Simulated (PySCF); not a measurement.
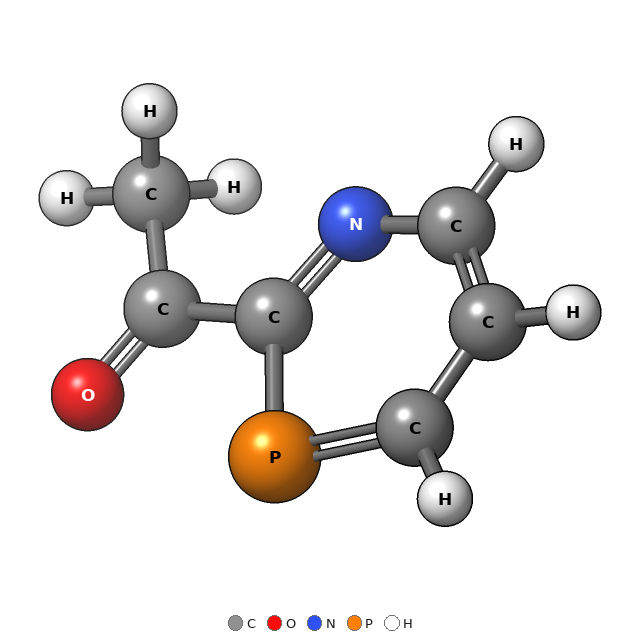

The geometry was computed by an optimisation with GFN2-xTB. No frequency run is at hand to confirm it as a minimum. Properties computed with PBE0/pcSseg-1, gas phase (PySCF 2.14.0).

### Estimate the dipole moment.

3.82 D.

### What is the LUMO energy (Kohn–Sham orbital)?

−2.53 eV.

### What is the HOMO energy (Kohn–Sham orbital)?

−7.01 eV.

The geometry is semi-empirical. Around P such bond lengths and angles can be off by a tenth of an ångström or more and by several degrees, and values that hang on the shape move with them.

Run time: the PBE0/pcSseg-1 NMR shielding run behind this (15 atoms in its input) took 61 s of wall time on one thread (processor not recorded).
